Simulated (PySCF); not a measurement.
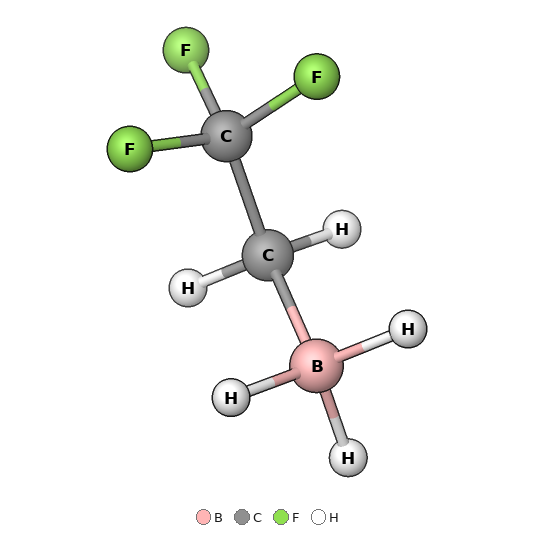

Simulated data, not a measurement (program: PySCF).

The picture shows a molecular structure as a ball-and-stick model.

Charge −1, singlet.

Description:

The species is C2H5BF3(-). SMILES: `[BH3-]CC(F)(F)F`. It has no ring. Among its groups: C–F bond, B–H bond. Coordination: 1 B tetrahedral; 2 C tetrahedral.

The PBE0-D3(BJ)/def2-SVP geometry optimisation behind this (11 atoms in its input) needed 38 s (wall time) on one thread (processor not recorded).
